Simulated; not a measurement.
**GaSb: geometry relaxation (part 1 of 2)**

System: GaSb (P6₃mc, 4 atoms in the cell).
Method: DFT, PBE, plane waves, PAW, no spin polarisation.

The structure was built on a prototype by a generator; it need not be a known phase. Figures and captions count atoms from 1; the log counts them from 0 in places.

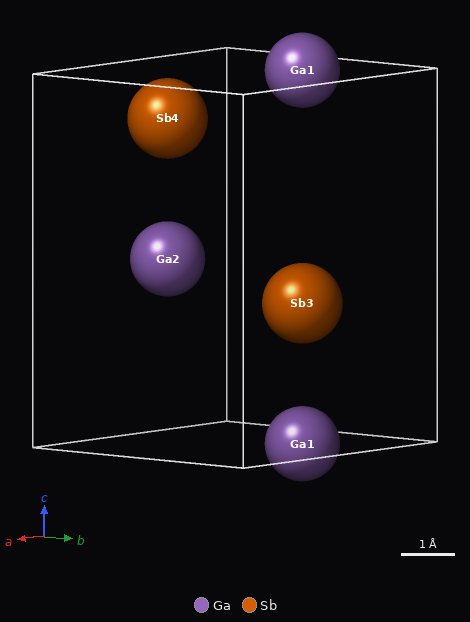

*The input geometry (spheres-only view of the cell of the calculation, seen at an oblique angle; atoms are numbered from 1 in the order of the input).*

Input file
```yaml
crystal:
  lattice:
    - [4.4492014536, 0.0, 0.0]
    - [-2.2246007268, 3.8531214854, 0.0]
    - [0.0, 0.0, 7.2521983694]
  atoms:
    - { symbol: Ga, position: [0.3333333333, 0.6666666667, 0.0] }
    - { symbol: Ga, position: [0.6666666667, 0.3333333333, 0.5] }
    - { symbol: Sb, position: [0.3333333333, 0.6666666667, 0.376] }
    - { symbol: Sb, position: [0.6666666667, 0.3333333333, 0.876] }
kpoints:
  mp_grid: { grid: [8, 8, 4] }
scf:
  occupations: { method: fermi_dirac, width: 0.05 }
hamiltonian:
  xc: pbe
  pseudopotentials: { kind: paw }
output:
  forces: true
  stress: true
  write_density: true
  write_potential: true
  elf: true
  volumetric_format: npy
relax:
  f_tol: 0.005
  max_steps: 80
  cell: {}
basis:
  xc_grid: 4
```

Launch command:
```bash
dft run input.yaml --threads 1 --pin off --max-ram 3072MiB --backend cpu --events-out ev --progress --plain --runs-dir out
```

What the program printed
```
The last accepted step is kept in [file] (removed where the run ends without a failure and the disk answers)
Engine: dft, aarch64-unknown-linux-gnu
Pseudopotentials: kind: paw
Pseudopotential: Ga, paw, valence charge 13, recommended cutoff 420 eV (normal), Ga.paw
Pseudopotential: Sb, paw, valence charge 15, recommended cutoff 420 eV (normal), Sb.paw
Functional definition: PBE
  parameter kappa = 0.804
  parameter beta = 0.06672455060314922
  exchange = pbe_x(kappa = kappa, mu = beta*pi^2/3)
  correlation = pbe_c(beta = beta)
Crystal: 4 atoms, lattice volume = 124.327 Å³
Basis set: ecut = 420 eV, 2431 PW (Γ), exchange–correlation on 120×120×200 points (64 copies of the dense FFT grid, shifted against one another)
Bands: 34, of which v1, the nominal top of the filled ones, is band 28 counted from 1 (27 counted from 0)
Symmetry: 12 space group operations
Space group: P63mc (ITA 186), of the structure as read, at distance tolerance 5.0e-5 Å
k-points: 30 of 256 (time reversal used)
Non-local potential: Ga, projectors of the file, l = 0: 2, l = 1: 2, l = 2: 3, l = 3: 1
Non-local potential: Sb, projectors of the file, l = 0: 2, l = 1: 2, l = 2: 2, l = 3: 2
PAW form: soft (Blöchl's): semilocal exchange-correlation on the pseudo side does not see the compensation charge
PAW one-centre angular grid: Ga, 590 points (default); XC on 64 Gauss nodes
PAW one-centre angular grid: Sb, 590 points (default); XC on 64 Gauss nodes
Initial density: superposition of atomic densities (neutral atoms: chi_scale 0, normalization atom), corrected by the library's trained network
Initial wavefunctions: pseudopotential atomic-orbital guess
Functional: x = pbe(κ = 0.804, μ = 0.2195149727645171), c = pbe(β = 0.06672455060314922)
SCF iter   1: F=—  HF=-20535.603330 eV  |F-HF|=—  |Δ(HF+E_count)|=         —  Δρ=1.09e-3  dr2=2.29e-3  ethr=1.77e-3  ⟨swp⟩=6.4  Hψ=4227  notcnv=0
preconditioner: auto → Kerker (q_TF=auto, 2.389 Å⁻¹)  [metal: Δε(μ)=0.075 eV  Ē_g=13.534 eV  σ=0.050 eV  W_gap=0.36  n_scr=34 (ndim 8)  ℏωp=20.0 eV  f_vac=0.107  D(μ)=0.20/eV (n_scr^D=0)]
SCF iter   2: F=—  HF=-20535.600744 eV  |F-HF|=—  |Δ(HF+E_count)|=   2.59e-3  Δρ=8.18e-4  dr2=1.46e-3  ethr=4.09e-6  ⟨swp⟩=2.0  Hψ=2070  notcnv=0
SCF iter   3: F=—  HF=-20535.600710 eV  |F-HF|=—  |Δ(HF+E_count)|=   3.39e-5  Δρ=4.31e-4  dr2=4.76e-4  ethr=2.61e-6  ⟨swp⟩=2.0  Hψ=1488  notcnv=0
SCF iter   4: F=—  HF=-20535.600831 eV  |F-HF|=—  |Δ(HF+E_count)|=   1.21e-4  Δρ=3.10e-4  dr2=9.35e-5  ethr=8.51e-7  ⟨swp⟩=2.2  Hψ=1778  notcnv=0
SCF iter   5: F=—  HF=-20535.600812 eV  |F-HF|=—  |Δ(HF+E_count)|=   1.88e-5  Δρ=1.45e-4  dr2=2.12e-5  ethr=1.67e-7  ⟨swp⟩=2.2  Hψ=1829  notcnv=0
SCF iter   6: F=—  HF=-20535.600817 eV  |F-HF|=—  |Δ(HF+E_count)|=   4.65e-6  Δρ=3.13e-5  dr2=2.18e-6  ethr=3.78e-8  ⟨swp⟩=2.0  Hψ=1522  notcnv=0
SCF iter   7: F=—  HF=-20535.600818 eV  |F-HF|=—  |Δ(HF+E_count)|=   1.39e-6  Δρ=1.64e-5  dr2=2.06e-7  ethr=3.89e-9  ⟨swp⟩=2.0  Hψ=1838  notcnv=0
SCF iter   8: F=-20535.600818 eV  HF=-20535.600818 eV  |F-HF|=4.99e-9  |Δ(HF+E_count)|=   8.22e-8  Δρ=4.79e-6  dr2=2.42e-8  ethr=1.79e-10  ⟨swp⟩=8.9  Hψ=6216  notcnv=0
SCF 1 converged in 8 iterations: F = -20535.600818 eV  dr2 = 2.42e-8
  greatest PAW one-centre occupation: 0.995 electrons in one spin orbital (limit 2), on the Sb atom at site 3 (counted from 0), in its partial waves of l = 2
relax step   1: F+E_penalty+E_count = -20535.60081841 eV  Δ(F+E_penalty+E_count) = +0.000e0 eV  max|allowed force component| = 1.901e-2 eV/Å  Δτ_max = 0.0000 Å  P = -1.456 GPa  Ω = 124.327 Å³  (8 SCF iters, dr2 threshold 1.00e-7 eV, accepted)
Crystal: 4 atoms, lattice volume = 117.777 Å³
Basis set: ecut = 420 eV, 2311 PW (Γ), exchange–correlation on 120×120×200 points (64 copies of the dense FFT grid, shifted against one another)
Initial density: handed on by an earlier stage of this run
Initial wavefunctions: those handed on with the density
iter 1 solved again at ethr=8.24e-6 eV; its pass at ethr=3.10e-3 eV (dr2=4.61e-3 eV) is discarded
SCF iter   1: F=—  HF=-20535.618434 eV  |F-HF|=—  |Δ(HF+E_count)|=         —  Δρ=2.01e-3  dr2=4.77e-3  ethr=8.24e-6  ⟨swp⟩=2.8  Hψ=5928  notcnv=0
preconditioner: auto → Kerker (q_TF=auto, 2.410 Å⁻¹)  [metal: Δε(μ)=0.140 eV  Ē_g=13.730 eV  σ=0.050 eV  W_gap=0.46  n_scr=22 (ndim 8)  ℏωp=20.5 eV  f_vac=0.077  D(μ)=0.11/eV (n_scr^D=0)]
SCF iter   2: F=—  HF=-20535.618228 eV  |F-HF|=—  |Δ(HF+E_count)|=   2.06e-4  Δρ=1.29e-3  dr2=2.51e-3  ethr=8.24e-6  ⟨swp⟩=1.0  Hψ=1020  notcnv=0
SCF iter   3: F=—  HF=-20535.618149 eV  |F-HF|=—  |Δ(HF+E_count)|=   7.93e-5  Δρ=2.96e-4  dr2=2.06e-4  ethr=4.48e-6  ⟨swp⟩=2.0  Hψ=1173  notcnv=0
SCF iter   4: F=—  HF=-20535.618286 eV  |F-HF|=—  |Δ(HF+E_count)|=   1.38e-4  Δρ=1.16e-4  dr2=2.74e-5  ethr=3.68e-7  ⟨swp⟩=2.0  Hψ=1261  notcnv=0
SCF iter   5: F=—  HF=-20535.618328 eV  |F-HF|=—  |Δ(HF+E_count)|=   4.15e-5  Δρ=5.71e-5  dr2=4.32e-6  ethr=4.89e-8  ⟨swp⟩=2.0  Hψ=1563  notcnv=0
SCF iter   6: F=—  HF=-20535.618330 eV  |F-HF|=—  |Δ(HF+E_count)|=   2.60e-6  Δρ=2.99e-5  dr2=1.00e-6  ethr=7.72e-9  ⟨swp⟩=2.0  Hψ=1563  notcnv=0
SCF iter   7: F=-20535.618333 eV  HF=-20535.618332 eV  |F-HF|=7.36e-7  |Δ(HF+E_count)|=   1.77e-6  Δρ=1.13e-5  dr2=2.64e-7  ethr=7.14e-10  ⟨swp⟩=9.6  Hψ=7116  notcnv=0
SCF 2 converged in 7 iterations: F = -20535.618333 eV  dr2 = 2.64e-7
  Residual-converged pass: ⟨swp⟩=1.0  Hψ=1141  notcnv=0  max |occ|·‖R‖ = 7.0e-9 eV (tolerance 1.0e-8 eV)  dr2=2.64e-7  dr2_onsite=7.51e-9  max |Δocc| = 1.2e-11
  greatest PAW one-centre occupation: 0.995 electrons in one spin orbital (limit 2), on the Sb atom at site 2 (counted from 0), in its partial waves of l = 2
relax step   2: F+E_penalty+E_count = -20535.61833295 eV  Δ(F+E_penalty+E_count) = -1.751e-2 eV  max|allowed force component| = 6.092e-2 eV/Å  Δτ_max = 0.0144 Å  P = +0.832 GPa  Ω = 117.777 Å³  energy of the carried Pulay correction = +1.319e-3 eV  (7 SCF iters, dr2 threshold 4.00e-7 eV, accepted)
Crystal: 4 atoms, lattice volume = 120.052 Å³
Basis set: ecut = 420 eV, 2335 PW (Γ), exchange–correlation on 120×120×200 points (64 copies of the dense FFT grid, shifted against one another)
iter 1 solved again at ethr=1.30e-6 eV; its pass at ethr=3.10e-3 eV (dr2=7.28e-4 eV) is discarded
SCF iter   1: F=—  HF=-20535.624499 eV  |F-HF|=—  |Δ(HF+E_count)|=         —  Δρ=8.80e-4  dr2=7.51e-4  ethr=1.30e-6  ⟨swp⟩=1.8  Hψ=5618  notcnv=0
preconditioner: auto → Kerker (q_TF=auto, 2.403 Å⁻¹)  [metal: Δε(μ)=0.142 eV  Ē_g=13.644 eV  σ=0.050 eV  W_gap=0.47  n_scr=22 (ndim 8)  ℏωp=20.3 eV  f_vac=0.096  D(μ)=0.14/eV (n_scr^D=0)]
SCF iter   2: F=—  HF=-20535.624460 eV  |F-HF|=—  |Δ(HF+E_count)|=   3.92e-5  Δρ=5.39e-4  dr2=3.84e-4  ethr=1.30e-6  ⟨swp⟩=1.0  Hψ=1020  notcnv=0
SCF iter   3: F=—  HF=-20535.624445 eV  |F-HF|=—  |Δ(HF+E_count)|=   1.45e-5  Δρ=1.21e-4  dr2=3.30e-5  ethr=6.85e-7  ⟨swp⟩=2.0  Hψ=1203  notcnv=0
SCF iter   4: F=—  HF=-20535.624466 eV  |F-HF|=—  |Δ(HF+E_count)|=   2.05e-5  Δρ=4.37e-5  dr2=4.69e-6  ethr=5.88e-8  ⟨swp⟩=2.0  Hψ=1262  notcnv=0
SCF iter   5: F=—  HF=-20535.624473 eV  |F-HF|=—  |Δ(HF+E_count)|=   6.93e-6  Δρ=3.11e-5  dr2=8.13e-7  ethr=8.37e-9  ⟨swp⟩=2.0  Hψ=1563  notcnv=0
SCF iter   6: F=-20535.624473 eV  HF=-20535.624473 eV  |F-HF|=3.15e-7  |Δ(HF+E_count)|=   3.73e-7  Δρ=9.68e-6  dr2=1.66e-7  ethr=7.14e-10  ⟨swp⟩=9.5  Hψ=8011  notcnv=0
SCF 3 converged in 6 iterations: F = -20535.624473 eV  dr2 = 1.66e-7
relax step   3: F+E_penalty+E_count = -20535.62447332 eV  Δ(F+E_penalty+E_count) = -6.140e-3 eV  max|allowed force component| = 7.061e-3 eV/Å  Δτ_max = 0.0083 Å  P = -0.044 GPa  Ω = 120.052 Å³  energy of the carried Pulay correction = +8.526e-4 eV  (6 SCF iters, dr2 threshold 4.00e-7 eV, accepted)
Crystal: 4 atoms, lattice volume = 119.946 Å³
iter 1 solved again at ethr=1.35e-8 eV; its pass at ethr=3.10e-3 eV (dr2=7.58e-6 eV) is discarded
SCF iter   1: F=—  HF=-20535.624549 eV  |F-HF|=—  |Δ(HF+E_count)|=         —  Δρ=1.07e-4  dr2=8.53e-6  ethr=1.35e-8  ⟨swp⟩=3.0  Hψ=5208  notcnv=0
preconditioner: auto → Kerker (q_TF=auto, 2.403 Å⁻¹)  [metal: Δε(μ)=0.145 eV  Ē_g=13.652 eV  σ=0.050 eV  W_gap=0.46  n_scr=34 (ndim 8)  ℏωp=20.3 eV  f_vac=0.090  D(μ)=0.13/eV (n_scr^D=0)]
SCF iter   2: F=—  HF=-20535.624548 eV  |F-HF|=—  |Δ(HF+E_count)|=   1.05e-6  Δρ=6.17e-5  dr2=3.94e-6  ethr=1.35e-8  ⟨swp⟩=1.0  Hψ=1020  notcnv=0
SCF iter   3: F=—  HF=-20535.624548 eV  |F-HF|=—  |Δ(HF+E_count)|=   5.81e-7  Δρ=1.83e-5  dr2=4.37e-7  ethr=7.04e-9  ⟨swp⟩=2.0  Hψ=1555  notcnv=0
SCF iter   4: F=—  HF=-20535.624547 eV  |F-HF|=—  |Δ(HF+E_count)|=   3.11e-7  Δρ=9.68e-6  dr2=1.26e-7  ethr=7.81e-10  ⟨swp⟩=2.0  Hψ=1543  notcnv=0
SCF iter   5: F=—  HF=-20535.624547 eV  |F-HF|=—  |Δ(HF+E_count)|=   1.18e-8  Δρ=2.75e-6  dr2=1.67e-8  ethr=2.24e-10  ⟨swp⟩=2.9  Hψ=1541  notcnv=0
SCF iter   6: F=-20535.624547 eV  HF=-20535.624547 eV  |F-HF|=1.45e-9  |Δ(HF+E_count)|=   1.07e-8  Δρ=1.00e-6  dr2=1.39e-9  ethr=1.99e-11  ⟨swp⟩=7.8  Hψ=5856  notcnv=0
SCF 4 converged in 6 iterations: F = -20535.624547 eV  dr2 = 1.39e-9
relax step   4: F+E_penalty+E_count = -20535.62454747 eV  Δ(F+E_penalty+E_count) = -7.415e-5 eV  max|allowed force component| = 1.383e-3 eV/Å  Δτ_max = 0.0013 Å  P = -0.007 GPa  Ω = 119.946 Å³  energy of the carried Pulay correction = +8.741e-4 eV  (6 SCF iters, dr2 threshold 1.12e-8 eV, accepted)
Initial wavefunctions: pseudopotential atomic-orbital guess (no wavefunctions were taken with the density)
iter 1 solved again at ethr=4.72e-7 eV; its pass at ethr=3.10e-3 eV (dr2=2.64e-4 eV) is discarded
SCF iter   1: F=—  HF=-20535.623623 eV  |F-HF|=—  |Δ(HF+E_count)|=         —  Δρ=3.72e-5  dr2=4.49e-7  ethr=4.72e-7  ⟨swp⟩=3.1  Hψ=6656  notcnv=0
preconditioner: auto → Kerker (q_TF=auto, 2.403 Å⁻¹)  [metal: Δε(μ)=0.146 eV  Ē_g=13.652 eV  σ=0.050 eV  W_gap=0.47  n_scr=34 (ndim 8)  ℏωp=20.3 eV  f_vac=0.091  D(μ)=0.13/eV (n_scr^D=0)]
SCF iter   2: F=—  HF=-20535.623620 eV  |F-HF|=—  |Δ(HF+E_count)|=   2.34e-6  Δρ=3.20e-5  dr2=5.17e-7  ethr=8.02e-10  ⟨swp⟩=2.7  Hψ=1860  notcnv=0
SCF iter   3: F=—  HF=-20535.623621 eV  |F-HF|=—  |Δ(HF+E_count)|=   1.29e-7  Δρ=7.41e-6  dr2=2.60e-8  ethr=8.02e-10  ⟨swp⟩=2.0  Hψ=1445  notcnv=0
SCF iter   4: F=—  HF=-20535.623620 eV  |F-HF|=—  |Δ(HF+E_count)|=   4.34e-8  Δρ=1.55e-6  dr2=2.58e-9  ethr=4.65e-11  ⟨swp⟩=2.0  Hψ=1562  notcnv=0
SCF iter   5: F=—  HF=-20535.623620 eV  |F-HF|=—  |Δ(HF+E_count)|=   3.79e-9  Δρ=3.86e-7  dr2=1.39e-10  ethr=4.61e-12  ⟨swp⟩=2.0  Hψ=1562  notcnv=0
SCF iter   6: F=—  HF=-20535.623620 eV  |F-HF|=—  |Δ(HF+E_count)|=  1.02e-10  Δρ=1.39e-7  dr2=4.18e-11  ethr=1.00e-12  ⟨swp⟩=6.1  Hψ=4755  notcnv=0
SCF iter   7: F=-20535.623620 eV  HF=-20535.623620 eV  |F-HF|=0.00e0  |Δ(HF+E_count)|=  1.82e-11  Δρ=5.08e-8  dr2=6.91e-12  ethr=1.00e-12  ⟨swp⟩=6.0  Hψ=4102  notcnv=0
SCF 5 converged in 7 iterations: F = -20535.623620 eV  dr2 = 6.91e-12
relax step   5: F+E_penalty+E_count = -20535.62362049 eV  Δ(F+E_penalty+E_count) = +9.270e-4 eV  max|allowed force component| = 1.386e-3 eV/Å  Δτ_max = 0.0000 Å  P = -0.003 GPa  Ω = 119.946 Å³  stress off target by 5.98e-3 GPa  SCF on the basis re-selected at this cell (its energy is not comparable with the rows above)  (7 SCF iters)
```

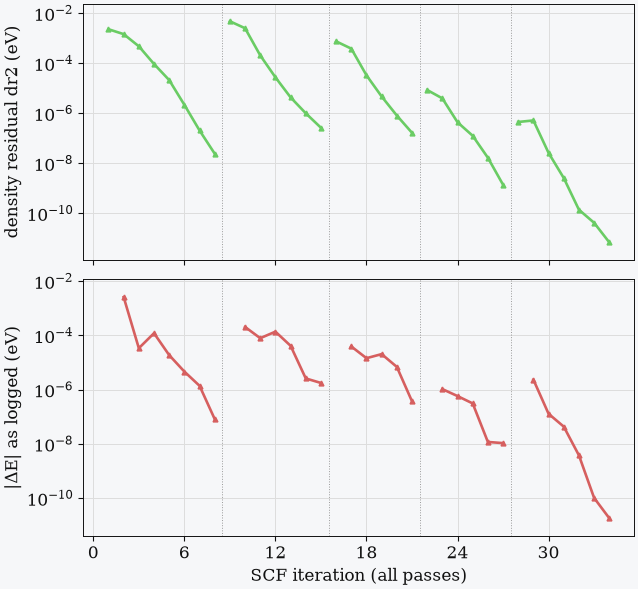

*Convergence of the self-consistent field: density residual dr2 and size of the energy change against the SCF iteration. The dotted lines part the SCF passes of the relaxation: geometry steps, rejected trials and re-solves on a re-selected basis.*

The 5 passes take 6 to 8 iterations each, 34 in all.

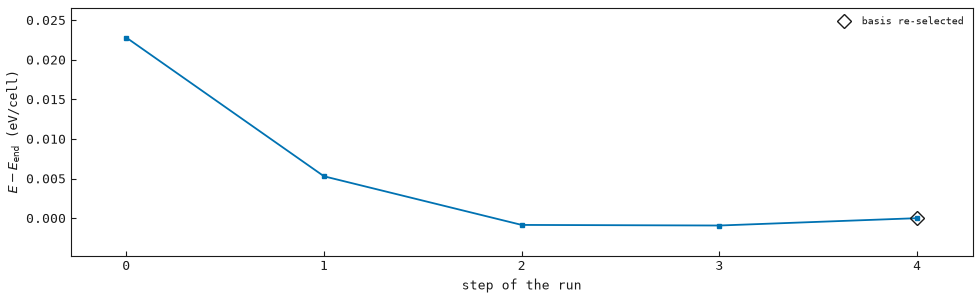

*Progress of the relaxation, step by step (the first geometry is step 0 here and step 1 in the log).*

The run behind this (4 atoms in its input) took 71 s on one thread of Arm Neoverse V1, with a peak memory of 0.51 GiB. The host was shared, so the time is rough. The program was a development build.
